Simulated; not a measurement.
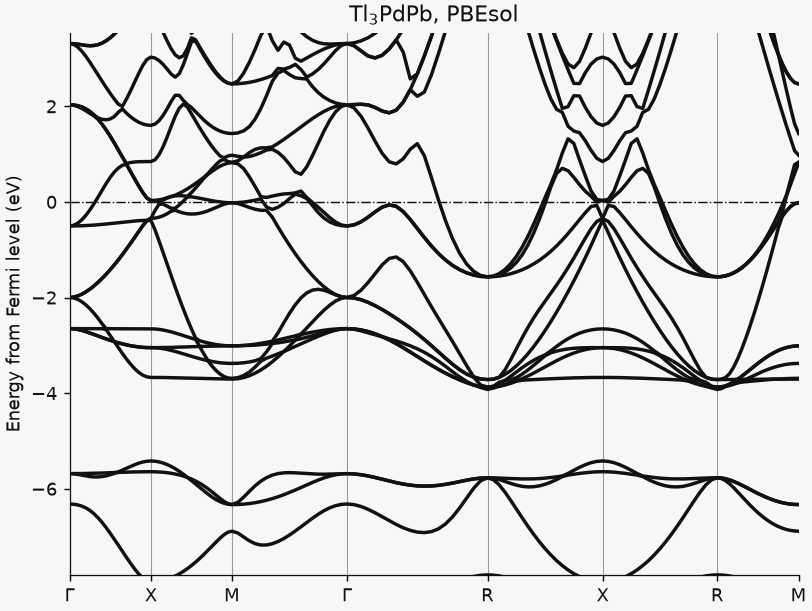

Band structure. Energies are counted from the Fermi level. The path runs straight from each named point to the next.

Question: Which Bravais lattice do the labels of the path belong to?

Answer: A simple cubic lattice: the path Γ–X–M–Γ–R–X–R–M runs through the special points of its Brillouin zone.

Input of the run:

```
crystal:
  lattice:
    - [5.25943426, 0.0, 0.0]
    - [0.0, 5.25943426, 0.0]
    - [0.0, 0.0, 5.25943426]
  atoms:
    - { symbol: Pb, position: [0.5, 0.5, 0.5] }
    - { symbol: Tl, position: [0.5, 0.0, 0.0] }
    - { symbol: Tl, position: [0.0, 0.5, 0.0] }
    - { symbol: Tl, position: [0.0, 0.0, 0.5] }
    - { symbol: Pd, position: [0.0, 0.0, 0.0] }
  symmetry: { tolerance: 0.0003 }
kpoints:
  mp_grid: { grid: [7, 7, 7], shift: [0, 0, 0] }
  band_path:
    path:
      - [0.0, 0.0, 0.0]
      - [0.0, 0.5, 0.0]
      - [0.5, 0.5, 0.0]
      - [0.0, 0.0, 0.0]
      - [0.5, 0.5, 0.5]
      - [0.0, 0.5, 0.0]
      - [0.5, 0.5, 0.5]
      - [0.5, 0.5, 0.0]
    npoints: 20
magnetization:
  spin_polarized: false
scf:
  occupations: { method: fermi_dirac, width: 0.0115 }
  lower_state_search: "off"
  max_iter: 200
hamiltonian:
  pseudopotentials: { kind: paw }
  xc: pbesol
basis:
  ecutwfc: 420
  fft_grid_basis: typed
output:
  forces: true
  stress: true
  eigenvalues: true
  bader: true
  populations: true
  elf: true
  write_potential: true
  volumetric_format: npy
  dos:
    e_range: [-12, 8]
    de: 0.05
    projected: { site_lists: { Pb: [Pb], Pd: [Pd], Tl: [Tl] } }
checkpoint:
  read: saved_state
```

Command:
```bash
dft run input.yaml --threads 1 --pin off --max-ram 2560MiB --backend cpu --events-out ev --progress --plain --runs-dir out
```

Question: Is there a gap at the Fermi level?

Answer: A metal: bands cross the Fermi level along this path.

Question: On which lines of the path do bands cross the Fermi level?

Answer: Bands cross the Fermi level on every line of the path.

The structure was built from a prototype or by substitution, so it need not be a known phase. Spin-orbit coupling is left out, which matters for Pb and Tl.

Cost: the run behind this (5 atoms in its input) took 78 s of wall time on one thread of Intel Xeon Platinum 8375C (Ice Lake). The host was shared, so the time is rough. The program was a development build.
